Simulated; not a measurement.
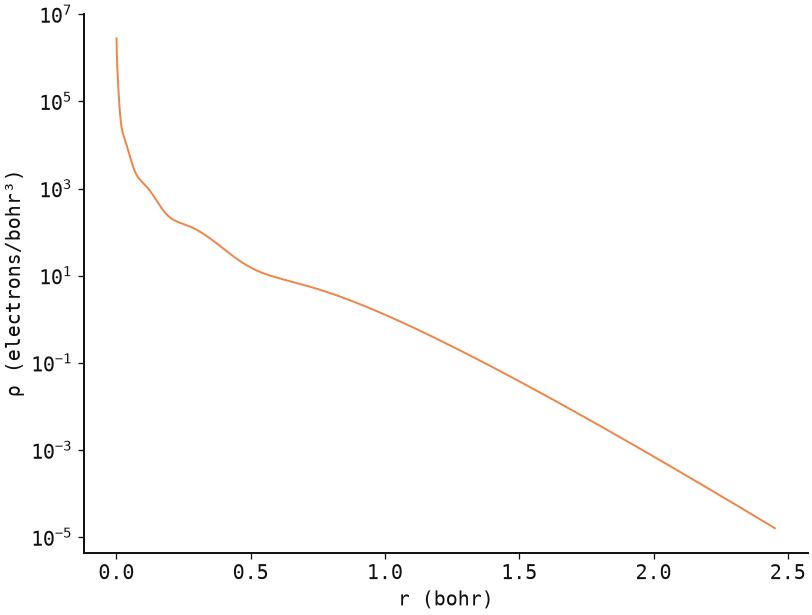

The neptunium ion Np¹⁵⁺; electrons: [Xe] 4f14 5d10. All numbers are computed, not measured: scalar-relativistic Kohn-Sham, LDA (Slater exchange, VWN5 correlation), spin-unpolarised, spherical densities, finite nucleus (the in-house radial solver).

The plot shows the electron density ρ(r) on a logarithmic scale.

### Describe it and give its main numbers.

The density falls from 2.8×10⁶ electrons/bohr³ at the inner end (r = 0.00054 bohr) to 0.001 at r = 1.96 bohr, a common measure of the size of an atom or ion. The steps in the slope mark the shells; the radial density has its minima at 0.017, 0.074 and 0.21 bohr.

Cost: the run behind this took 11 s of wall time on one thread (processor not recorded).
